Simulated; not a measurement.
## SnPtW in the AlB2 type: lattice stability ahead of a resistivity run

The plan: relax SnPtW in the AlB2 type, check its phonons, and, if the lattice is stable, compute its Eliashberg function and ρ(T).

Calculated with an electronic-structure code; DFT PBEsol, scalar-relativistic, plane waves, PAW; PAW set soft_1.

The structure was built from a prototype and need not be the compound's stable phase.

### Step 1. The structure

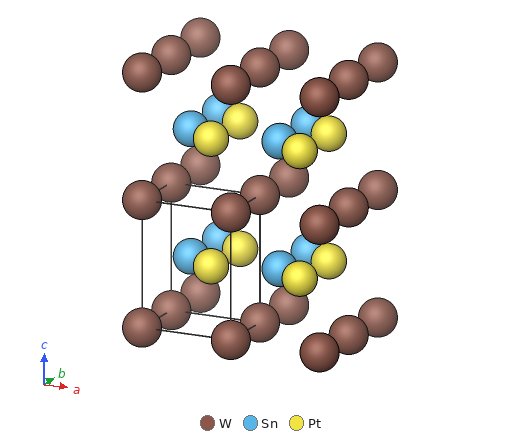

The cell as given, slightly off an axis (tungsten brown, tin blue, platinum yellow). 2×2×2 cells are drawn. Some periodic images of atoms are drawn too.

### Step 2. Rough relaxation

Large forces or a large pressure at the start call for a first relaxation with loose thresholds.

input.yaml

```yaml
crystal:
  lattice:
    - [3.99172, 0.0, 0.0]
    - [-1.99586, 3.45693, 0.0]
    - [0.0, 0.0, 4.19131]
  atoms:
    - { symbol: W, position: [0.0, 0.0, 0.0] }
    - { symbol: Sn, position: [0.33333333, 0.66666667, 0.5] }
    - { symbol: Pt, position: [0.66666667, 0.33333333, 0.5] }
kpoints:
  mp_grid: { grid: [6, 6, 6] }
hamiltonian:
  xc: pbesol
  pseudopotentials: { kind: paw, paw: { folder: soft_1 }, xc_functional: pbe }
scf:
  occupations: { method: gaussian, width: 0.1 }
output:
  forces: true
  stress: true
  eigenvalues: true
relax:
  adjacent_minimum: "off"
  f_tol: 0.05
  max_steps: 80
  cell: { stress_tol: 0.5 }
```

On the command line:

```
> dft run input.yaml --threads 4 --pin off --max-ram 12288MiB --backend cpu --events-out ev --progress --plain --runs-dir out
```

Numbers of over 12 decimals in the logs are rounded to 6 here.

What it wrote:

```text
The last accepted step is kept in <dir> (removed where the run ends without a failure and the disk answers)
Engine: dft, x86_64-unknown-linux-gnu
Pseudopotentials: kind: paw
Pseudopotential: W, paw, valence charge 14, recommended cutoff 420 eV (normal), soft_1/W.paw
Pseudopotential: Sn, paw, valence charge 14, recommended cutoff 420 eV (normal), soft_1/Sn.paw
Pseudopotential: Pt, paw, valence charge 18, recommended cutoff 420 eV (normal), soft_1/Pt.paw
Functional definition: PBEsol
  exchange = pbesol_x
  correlation = pbesol_c
Crystal: 3 atoms, lattice volume = 57.836 Å³
Basis set: ecut = 420 eV, 1131 PW (Γ), exchange–correlation on 54×54×60 points (8 copies of the dense FFT grid, shifted against one another)
Bands: 28, of which v1, the nominal top of the filled ones, is band 23 counted from 1 (22 counted from 0)
Symmetry: 12 space group operations
Space group: P-6m2 (ITA 187), of the structure as read, at distance tolerance 3.9e-5 Å
k-points: 28 of 216 (time reversal used)
Non-local potential: W, projectors of the file, l = 0: 3, l = 1: 2, l = 2: 2, l = 3: 1
Non-local potential: Sn, projectors of the file, l = 0: 2, l = 1: 2, l = 2: 2, l = 3: 1
Non-local potential: Pt, projectors of the file, l = 0: 3, l = 1: 2, l = 2: 2, l = 3: 1
PAW form: soft (Blöchl's): semilocal exchange-correlation on the pseudo side does not see the compensation charge
PAW frozen core: W, regenerated for the run's functional, and the local potential with it (the file was generated under x = pbe(κ = 0.804, μ = 0.219515), c = pbe(β = 0.066725))
PAW frozen core: Sn, regenerated for the run's functional, and the local potential with it (the file was generated under x = pbe(κ = 0.804, μ = 0.219515), c = pbe(β = 0.066725))
PAW frozen core: Pt, regenerated for the run's functional, and the local potential with it (the file was generated under x = pbe(κ = 0.804, μ = 0.219515), c = pbe(β = 0.066725))
PAW one-centre angular grid: W, 590 points (default); XC on 64 Gauss nodes
PAW one-centre angular grid: Sn, 590 points (default); XC on 64 Gauss nodes
PAW one-centre angular grid: Pt, 590 points (default); XC on 64 Gauss nodes
Initial density: superposition of atomic densities (chi_scale 0.1, normalization cell, long waves kept (reshape's long-wave potential 0.00 eV rms))
Initial wavefunctions: pseudopotential atomic-orbital guess
Functional: x = pbesol(κ = 0.804, μ = 0.123457), c = pbesol(β = 0.046)
SCF iter   1: F=—  HF=-28590.012832 eV  |F-HF|=—  |Δ(HF+E_count)|=         —  Δρ=7.61e-2  dr2=4.58e0  ethr=3.10e-3  ⟨swp⟩=5.9  Hψ=3255  notcnv=0
preconditioner: auto → Resta (q_TF=auto, 2.626 Å⁻¹)  ε∞=5.3  [insulator: Δε(μ)=0.346 eV  Ē_g=12.836 eV  σ=0.100 eV  W_gap=0.54  n_scr=20 (ndim 8)  ℏωp=26.7 eV  f_vac=0.000  D(μ)=0.54/eV (n_scr^D=0)  ε∞_Penn≈5.3]
SCF iter   2: F=—  HF=-28589.014903 eV  |F-HF|=—  |Δ(HF+E_count)|=   9.98e-1  Δρ=3.42e-2  dr2=1.00e0  ethr=3.10e-3  ⟨swp⟩=2.0  Hψ=1348  notcnv=0  defer=10
SCF iter   3: F=—  HF=-28588.778841 eV  |F-HF|=—  |Δ(HF+E_count)|=   2.36e-1  Δρ=5.27e-3  dr2=1.50e-2  ethr=2.18e-3  ⟨swp⟩=2.0  Hψ=1154  notcnv=0  defer=10
SCF iter   4: F=—  HF=-28588.777797 eV  |F-HF|=—  |Δ(HF+E_count)|=   1.04e-3  Δρ=1.01e-3  dr2=4.03e-4  ethr=3.26e-5  ⟨swp⟩=1.6  Hψ=1055  notcnv=0  defer=5
SCF iter   5: F=—  HF=-28588.777859 eV  |F-HF|=—  |Δ(HF+E_count)|=   6.21e-5  Δρ=2.02e-4  dr2=2.07e-5  ethr=8.77e-7  ⟨swp⟩=2.9  Hψ=1446  notcnv=0  defer=5
SCF iter   6: F=—  HF=-28588.777846 eV  |F-HF|=—  |Δ(HF+E_count)|=   1.32e-5  Δρ=5.30e-5  dr2=1.81e-6  ethr=4.50e-8  ⟨swp⟩=2.1  Hψ=1095  notcnv=0  defer=5
SCF iter   7: F=-28588.777846 eV  HF=-28588.777846 eV  |F-HF|=2.91e-8  |Δ(HF+E_count)|=   4.80e-7  Δρ=1.14e-5  dr2=8.04e-8  ethr=2.17e-10  ⟨swp⟩=5.9  Hψ=4104  notcnv=0
SCF 1 converged in 7 iterations: F = -28588.777846 eV  dr2 = 8.04e-8
  greatest PAW one-centre occupation: 1.000 electrons in one spin orbital (limit 2), on the Pt atom at site 2 (counted from 0), in its partial waves of l = 0
relax step   1: F+E_penalty+E_count = -28588.77784555 eV  Δ(F+E_penalty+E_count) = +0.000e0 eV  max|allowed force component| = 2.220e-16 eV/Å  Δτ_max = 0.0000 Å  P = +11.929 GPa  Ω = 57.836 Å³  (7 SCF iters, dr2 threshold 1.00e-7 eV, accepted)
Crystal: 3 atoms, lattice volume = 59.289 Å³
Basis set: ecut = 420 eV, 1141 PW (Γ), exchange–correlation on 54×54×60 points (8 copies of the dense FFT grid, shifted against one another)
Initial density: handed on by an earlier stage of this run
Initial wavefunctions: those handed on with the density
iter 1 solved again at ethr=2.80e-5 eV; its pass at ethr=3.10e-3 eV (dr2=1.29e-2 eV) is discarded
SCF iter   1: F=—  HF=-28589.753511 eV  |F-HF|=—  |Δ(HF+E_count)|=         —  Δρ=4.71e-3  dr2=1.26e-2  ethr=2.80e-5  ⟨swp⟩=2.6  Hψ=4622  notcnv=0
preconditioner: auto → Resta (q_TF=auto, 2.615 Å⁻¹)  ε∞=6.0  [insulator: Δε(μ)=0.162 eV  Ē_g=11.858 eV  σ=0.100 eV  W_gap=0.50  n_scr=20 (ndim 8)  ℏωp=26.4 eV  f_vac=0.000  D(μ)=0.45/eV (n_scr^D=0)  ε∞_Penn≈6.0]
SCF iter   2: F=—  HF=-28589.753283 eV  |F-HF|=—  |Δ(HF+E_count)|=   2.28e-4  Δρ=2.52e-3  dr2=3.41e-3  ethr=2.74e-5  ⟨swp⟩=1.0  Hψ=784  notcnv=0
SCF iter   3: F=—  HF=-28589.753219 eV  |F-HF|=—  |Δ(HF+E_count)|=   6.39e-5  Δρ=3.66e-4  dr2=9.22e-5  ethr=7.41e-6  ⟨swp⟩=1.2  Hψ=798  notcnv=0
SCF iter   4: F=—  HF=-28589.753220 eV  |F-HF|=—  |Δ(HF+E_count)|=   4.44e-7  Δρ=8.24e-5  dr2=3.76e-6  ethr=2.00e-7  ⟨swp⟩=2.1  Hψ=1173  notcnv=0
SCF iter   5: F=—  HF=-28589.753219 eV  |F-HF|=—  |Δ(HF+E_count)|=   4.38e-7  Δρ=2.40e-5  dr2=4.26e-7  ethr=8.17e-9  ⟨swp⟩=2.0  Hψ=1162  notcnv=0
SCF iter   6: F=-28589.753219 eV  HF=-28589.753219 eV  |F-HF|=9.18e-9  |Δ(HF+E_count)|=   6.02e-8  Δρ=5.59e-6  dr2=2.12e-8  ethr=6.52e-10  ⟨swp⟩=5.7  Hψ=2990  notcnv=0
SCF 2 converged in 6 iterations: F = -28589.753219 eV  dr2 = 2.12e-8
relax step   2: F+E_penalty+E_count = -28589.75321941 eV  Δ(F+E_penalty+E_count) = -9.754e-1 eV  max|allowed force component| = 2.344e-16 eV/Å  Δτ_max = 0.0000 Å  P = -1.422 GPa  Ω = 59.289 Å³  energy of the carried Pulay correction = -4.365e-4 eV  (6 SCF iters, dr2 threshold 3.00e-7 eV, accepted)
Crystal: 3 atoms, lattice volume = 57.431 Å³
Basis set: ecut = 420 eV, 1135 PW (Γ), exchange–correlation on 54×54×60 points (8 copies of the dense FFT grid, shifted against one another)
iter 1 solved again at ethr=7.39e-5 eV; its pass at ethr=3.10e-3 eV (dr2=3.40e-2 eV) is discarded
SCF iter   1: F=—  HF=-28590.258943 eV  |F-HF|=—  |Δ(HF+E_count)|=         —  Δρ=5.57e-3  dr2=3.36e-2  ethr=7.39e-5  ⟨swp⟩=1.5  Hψ=4178  notcnv=0
[...]
SCF iter   5: F=-28590.253984 eV  HF=-28590.253984 eV  |F-HF|=1.30e-7  |Δ(HF+E_count)|=   8.85e-8  Δρ=1.56e-5  dr2=1.69e-7  ethr=5.58e-9  ⟨swp⟩=2.7  Hψ=1318  notcnv=0
SCF iter   6: F=-28590.253984 eV  HF=-28590.253984 eV  |F-HF|=5.84e-9  |Δ(HF+E_count)|=   3.57e-8  Δρ=3.51e-6  dr2=8.02e-9  ethr=3.68e-10  ⟨swp⟩=3.0  Hψ=2912  notcnv=0
SCF 3 converged in 6 iterations: F = -28590.253984 eV  dr2 = 8.02e-9
relax step   3: F+E_penalty+E_count = -28590.25398395 eV  Δ(F+E_penalty+E_count) = -5.008e-1 eV  max|allowed force component| = 3.947e-16 eV/Å  Δτ_max = 0.0000 Å  P = -1.184 GPa  Ω = 57.431 Å³  energy of the carried Pulay correction = +5.212e-5 eV  (6 SCF iters, dr2 threshold 3.00e-7 eV, accepted)
[... from here on, the SCF cycles and remarks between the steps are left out ...]
relax step   4: F+E_penalty+E_count = -28590.70094351 eV  Δ(F+E_penalty+E_count) = -4.470e-1 eV  max|allowed force component| = 1.850e-16 eV/Å  Δτ_max = 0.0000 Å  P = -1.126 GPa  Ω = 55.708 Å³  energy of the carried Pulay correction = +5.188e-4 eV  (6 SCF iters, dr2 threshold 3.00e-7 eV, accepted)
relax step   5: F+E_penalty+E_count = -28591.10081424 eV  Δ(F+E_penalty+E_count) = -3.999e-1 eV  max|allowed force component| = 1.480e-16 eV/Å  Δτ_max = 0.0000 Å  P = -0.141 GPa  Ω = 53.872 Å³  energy of the carried Pulay correction = +1.035e-3 eV  (6 SCF iters, dr2 threshold 3.00e-7 eV, accepted)
relax step   6: F+E_penalty+E_count = -28591.49781044 eV  Δ(F+E_penalty+E_count) = -3.970e-1 eV  max|allowed force component| = 1.357e-16 eV/Å  Δτ_max = 0.0000 Å  P = +1.207 GPa  Ω = 52.162 Å³  energy of the carried Pulay correction = +1.530e-3 eV  (6 SCF iters, dr2 threshold 3.00e-7 eV, accepted)
relax step   7: F+E_penalty+E_count = -28591.81425831 eV  Δ(F+E_penalty+E_count) = -3.164e-1 eV  max|allowed force component| = 7.864e-17 eV/Å  Δτ_max = 0.0000 Å  P = +3.511 GPa  Ω = 50.606 Å³  energy of the carried Pulay correction = +1.992e-3 eV  (6 SCF iters, dr2 threshold 3.00e-7 eV, accepted)
relax step   8: F+E_penalty+E_count = -28591.74388097 eV  Δ(F+E_penalty+E_count) = +7.038e-2 eV  max|allowed force component| = 1.465e-16 eV/Å  Δτ_max = 0.0000 Å  P = -11.454 GPa  Ω = 54.107 Å³  energy of the carried Pulay correction = +8.878e-4 eV  (6 SCF iters, dr2 threshold 3.00e-7 eV, rejected (line search))
relax step   9: F+E_penalty+E_count = -28591.86476661 eV  Δ(F+E_penalty+E_count) = -5.051e-2 eV  max|allowed force component| = 8.172e-17 eV/Å  Δτ_max = 0.0000 Å  P = +2.182 GPa  Ω = 50.583 Å³  energy of the carried Pulay correction = +1.983e-3 eV  (8 SCF iters, accepted)
relax step  10: F+E_penalty+E_count = -28591.86868509 eV  Δ(F+E_penalty+E_count) = -3.918e-3 eV  max|allowed force component| = 2.066e-16 eV/Å  Δτ_max = 0.0000 Å  P = +0.032 GPa  Ω = 51.087 Å³  energy of the carried Pulay correction = +1.824e-3 eV  (6 SCF iters, dr2 threshold 3.00e-7 eV, accepted)
Basis set: ecut = 420 eV, 987 PW (Γ), exchange–correlation on 64×64×40 points (8 copies of the dense FFT grid, shifted against one another)
Initial wavefunctions: pseudopotential atomic-orbital guess (no wavefunctions were taken with the density)
iter 1 solved again at ethr=1.63e-7 eV; its pass at ethr=3.10e-3 eV (dr2=7.49e-5 eV) is discarded
SCF iter   1: F=—  HF=-28591.874809 eV  |F-HF|=—  |Δ(HF+E_count)|=         —  Δρ=1.48e-3  dr2=4.33e-5  ethr=1.63e-7  ⟨swp⟩=3.1  Hψ=4958  notcnv=0
preconditioner: auto → none  [metal: Δε(μ)=0.059 eV  Ē_g=12.614 eV  σ=0.100 eV  W_gap=0.32  n_scr=8 (ndim 8)  ℏωp=28.5 eV  f_vac=0.000  D(μ)=3.90/eV (n_scr^D=44)]
SCF iter   2: F=—  HF=-28591.875114 eV  |F-HF|=—  |Δ(HF+E_count)|=   3.05e-4  Δρ=7.33e-4  dr2=8.69e-6  ethr=9.42e-8  ⟨swp⟩=1.4  Hψ=1054  notcnv=0
SCF iter   3: F=—  HF=-28591.875219 eV  |F-HF|=—  |Δ(HF+E_count)|=   1.05e-4  Δρ=1.03e-4  dr2=6.59e-7  ethr=1.89e-8  ⟨swp⟩=1.0  Hψ=784  notcnv=0
SCF iter   4: F=—  HF=-28591.875222 eV  |F-HF|=—  |Δ(HF+E_count)|=   3.05e-6  Δρ=6.76e-6  dr2=7.04e-9  ethr=1.43e-9  ⟨swp⟩=2.1  Hψ=1234  notcnv=0
iter 5 did not close the SCF: its close was put off for the readings that it lacked (scf_convergence_deferred on its scf_iter line)
SCF iter   5: F=-28591.875222 eV  HF=-28591.875222 eV  |F-HF|=1.09e-11  |Δ(HF+E_count)|=   4.71e-9  Δρ=1.42e-6  dr2=3.51e-10  ethr=1.53e-11  ⟨swp⟩=2.1  Hψ=1116  notcnv=0
SCF iter   6: F=-28591.875222 eV  HF=-28591.875222 eV  |F-HF|=3.64e-12  |Δ(HF+E_count)|=  1.27e-10  Δρ=3.02e-7  dr2=2.12e-11  ethr=1.00e-12  ⟨swp⟩=2.6  Hψ=2541  notcnv=0
SCF 11 converged in 6 iterations: F = -28591.875222 eV  dr2 = 2.12e-11
relax step  11: F+E_penalty+E_count = -28591.87522183 eV  Δ(F+E_penalty+E_count) = -6.537e-3 eV  max|allowed force component| = 2.066e-16 eV/Å  Δτ_max = 0.0000 Å  P = +0.292 GPa  Ω = 51.087 Å³  stress off target by 3.62e-1 GPa  SCF on the basis re-selected at this cell (its energy is not comparable with the rows above)  (6 SCF iters)
basis re-selected at this cell: Δ(F+E_penalty+E_count) = -6.537e-3 eV, ΔP = +0.260 GPa vs the last step (what re-selecting the basis moved, of the pressure what is left beyond the Pulay correction that the steps carried, after the strain that the cell walked since its last selection, with what the two solves' SCF thresholds leave and, on support functions, any second-order correction that the steps lacked; it is no measure of the basis error at this ecutwfc). The dense FFT grid was sized anew with the basis: this SCF ran on 32×32×20 points, the steps before it on 27×27×30, so part of this shift can come from that change (see relax.cell in the input reference). [rest of the remark cut]
SCF converged after 6 iterations
Free energy (F): -28591.875222 eV
Harris-Foulkes:  -28591.875222 eV  (|F-HF|=3.64e-12)
Internal energy: -28591.855677 eV  (E = F + TS)
E sigma→0 (E₀):  -28591.865450 eV
Entropy (-TS):   -0.019545 eV (-6.515 meV/atom)
Fermi energy:    20.255936 eV
--- Per-component energies (eV) ---
  E_band       = -267.287745
  E_kinetic    = 1190.989881
  E_local      = -2951.693568  (includes V_loc(G=0)·N_el)
  E_nonlocal   = 332.453082
  E_hartree    = 1277.631243
  E_xc         = -622.571583
  E_vxc        = -583.949608  (∫ρ·V_xc dr)
  E_paw        = -22094.822792  (= ΣΔE_a)
  E_vpaw       = -810.351367  (= ΣTr[D̂ρ^β])
  E_aug_tail   = 0.001543  (compensation charges beyond the density's cutoff)
  E_ewald      = -5724.637212
  E_core_change = 0.793729  (= ΣΔE_core)
  E_smearing   = -0.019545  (= −TS)
  E_closure    = 0.000000  (closes the sum)
  Σ components = -28591.875222   (vs F -28591.875222, Δ=0.00e0)
--- Forces (eV/Å), atoms counted from 1 ---
  atom   1  W      0.00000000     0.00000000     0.00000000
  atom   2  Sn    -0.00000000     0.00000000    -0.00000000
  atom   3  Pt    -0.00000000     0.00000000    -0.00000000
  max |Σ_I F_I| component: 3.79e-16 eV/Å
--- Stress (GPa, compression-positive) ---
        0.361627       0.000000       0.000000
        0.000000       0.361627       0.000000
        0.000000       0.000000       0.153437
  P = ⅓ Tr σ = 0.2922 GPa (2.922 kbar)
--- Band table (eV; the first three rows and the last of 28) ---
  k-point 0: bands = [... 19 lower, 17.4301, 17.6123, 17.6123, 20.8489, 21.7278, 21.7278, 23.7745, 23.7745, ... 1 higher]
  k-point 1: bands = [... 19 lower, 17.7802, 18.4355, 18.4355, 20.8635, 20.8635, 21.1041, 22.9988, 25.1061, ... 1 higher]
  k-point 2: bands = [... 19 lower, 19.3016, 19.3016, 19.4588, 20.3682, 20.3682, 21.6239, 22.1118, 24.5810, ... 1 higher]
  k-point 27: bands = [... 19 lower, 17.1347, 18.3810, 18.6303, 19.7641, 21.3502, 21.6534, 22.4047, 22.4135, ... 1 higher]
--- Relaxed structure (10 steps of the walk, 9 accepted, 1 SCFs on fresh bases) ---
  F+E_penalty+E_count = -28591.87522183 eV   max|allowed force component| = 2.066e-16 eV/Å   (the final SCF, on the basis selected at the relaxed cell)
  cell:  # Å, volume = 51.0872 Å³
    - [4.514480, 0, 0.0]
    - [-2.257240, 3.909654, 0.0]
    - [0.0, 0.0, 2.894448]
  atoms:
    - { symbol: W, position: [0, 0, 0.0] }
    - { symbol: Sn, position: [0.333333, 0.666667, 0.5] }
    - { symbol: Pt, position: [0.666667, 0.333333, 0.5] }
```

Wall time 17 s (4 threads of Intel Xeon Platinum 8488C (Sapphire Rapids), shared host); peak memory 0.57 GiB; 63 s of CPU time.

Relaxation path:

```csv
step,energy less that of the first step (eV),largest force component (eV/Å),pressure (GPa),volume (Å³)
1,0.0000,0.0000,11.93,57.84
2,-0.9754,0.0000,-1.42,59.29
3,-1.4761,0.0000,-1.18,57.43
4,-1.9231,0.0000,-1.13,55.71
5,-2.3230,0.0000,-0.14,53.87
6,-2.7200,0.0000,1.21,52.16
7,-3.0364,0.0000,3.51,50.61
8,-2.9660,0.0000,-11.45,54.11
9,-3.0869,0.0000,2.18,50.58
10,-3.0908,0.0000,0.03,51.09
11*,-3.0974,0.0000,0.29,51.09
```

Relaxation steps marked * repeat the geometry before them on a plane-wave basis chosen anew for their cell, so energy and pressure can jump there. Relaxation step 8 was tried and not accepted.

Forces are held to the 12 operations that the run works with; a distortion that breaks them can't arise in this run.

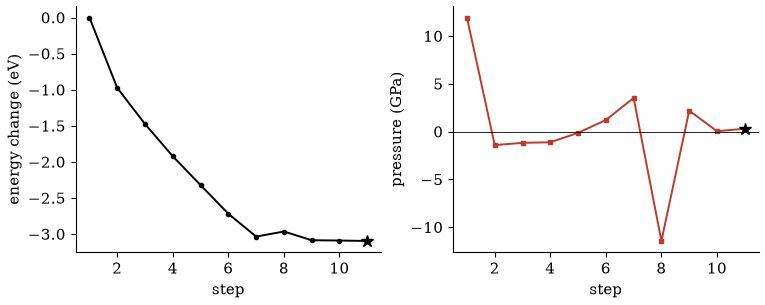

Energy and pressure along the relaxation. Stars mark steps on a basis chosen anew.

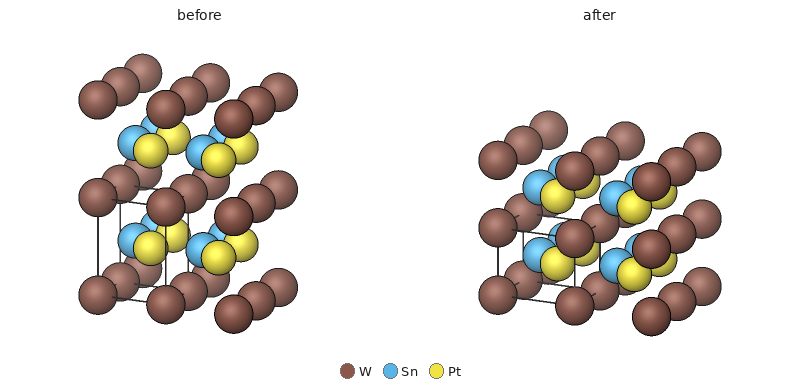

Before and after, at one scale.

```csv
cell as run,before,after,change
a (Å),3.992,4.514,+13.1 %
b (Å),3.992,4.514,+13.1 %
c (Å),4.191,2.894,-30.9 %
volume (Å³/atom),19.28,17.03,-11.7 %
```

Final coordinates:

```
W Sn Pt
1.0
     4.51448    0.00000    0.00000
    -2.25724    3.90965    0.00000
     0.00000    0.00000    2.89445
W Sn Pt
1 1 1
Cartesian
  0.0000 0.0000 0.0000
  0.0000 2.6064 1.4472
  2.2572 1.3032 1.4472
```

This step gave:

- pressure: 0.2922 GPa
- volume per atom: 17.03 Å³/atom
- metallic on mesh: yes
- gap on the k-mesh: 0 eV

The largest force is now zero by symmetry and the largest stress component 0.36 GPa.

### Step 3. Relaxing cell and atoms

Lattice constant and positions set the bands and the force constants, so the cell is relaxed first.

input.yaml, the sections that differ from step 2:

```yaml
crystal:
  lattice:
    - [4.5144795613, 0.0, 0.0]
    - [-2.2572397807, 3.909653985, 0.0]
    - [0.0, 0.0, 2.8944482486]
  atoms:
    - { symbol: W, position: [0.0, 0.0, 0.0] }
    - { symbol: Sn, position: [0.3333333333, 0.6666666667, 0.5] }
    - { symbol: Pt, position: [0.6666666667, 0.3333333333, 0.5] }
kpoints:
  mp_grid: { grid: [9, 9, 10] }
relax:
  adjacent_minimum: "off"
  f_tol: 0.005
  max_steps: 80
  cell: { stress_tol: 0.05 }
# hamiltonian, scf, output: as in step 2
```

What it wrote:

```text
[the first part of the log is left out]
  E_paw        = -22094.784580  (= ΣΔE_a)
  E_vpaw       = -810.294369  (= ΣTr[D̂ρ^β])
  E_aug_tail   = 0.001523  (compensation charges beyond the density's cutoff)
  E_ewald      = -5723.874473
  E_core_change = 0.793729  (= ΣΔE_core)
  E_smearing   = -0.020072  (= −TS)
  E_closure    = -0.000000  (closes the sum)
  Σ components = -28591.886911   (vs F -28591.886911, Δ=0.00e0)
[...]
--- Stress (GPa, compression-positive) ---
       -0.038201      -0.000000       0.000000
       -0.000000      -0.038201       0.000000
        0.000000       0.000000      -0.032320
  P = ⅓ Tr σ = -0.0362 GPa (-0.362 kbar)
--- Band table (eV; the first three rows and the last of 72) ---
[...]
--- Relaxed structure (3 steps of the walk, 3 accepted, 1 SCFs on fresh bases) ---
[...]
cell:  # Å, volume = 51.1279 Å³
    - [4.524381, 2.8930983721686717e-11, 0]
    - [-2.262190, 3.918229, 0]
    - [0, 0, 2.884089]
  atoms:
    - { symbol: W, position: [0, 0, 0] }
    - { symbol: Sn, position: [0.333333, 0.666667, 0.500000] }
    - { symbol: Pt, position: [0.666667, 0.333333, 0.500000] }
```

The job ended after 13 s (4 threads; peak memory 0.61 GiB; 49 s of CPU time).

The steps of the relaxation:

```csv
step,energy less that of the first step (eV),largest force component (eV/Å),pressure (GPa),volume (Å³)
1,0.0000,0.0000,0.23,51.09
2,-0.0004,0.0000,-0.13,51.13
3,-0.0008,0.0000,-0.04,51.13
4,-0.0008,0.0000,-0.04,51.13
```

The log counts 1 steps on a newly chosen plane-wave basis, not all of them marked here; energy and pressure can jump at such steps.

```csv
"conventional cell, symmetrised",before,after,change
a (Å),4.514,4.524,+0.2 %
b (Å),4.514,4.524,+0.2 %
c (Å),2.894,2.884,-0.4 %
volume (Å³/atom),17.03,17.04,+0.1 %
```

The relaxed structure:

```
W Sn Pt
1.0
     4.52438    0.00000    0.00000
    -2.26219    3.91823    0.00000
     0.00000    0.00000    2.88409
W Sn Pt
1 1 1
Direct
  0.00000 0.00000 0.00000
  0.33333 0.66667 0.50000
  0.66667 0.33333 0.50000
```

This step gave:

| Item | Value |
| --- | --- |
| pressure | -0.03624 GPa |
| volume per atom | 17.04 Å³/atom |

The largest force is now zero by symmetry and the largest stress component 0.038 GPa.

[end of part 1 of 3]

[Logs are printed without paths, hosts, clocks, repeated set-up lines and the standing remarks that a program may print on its own settings, such as how far it seeks lower states.]

[Hosts, paths, dates, database ids (printed as entryN), source tags and the programs' standing remarks are cut or masked in the printed files.]
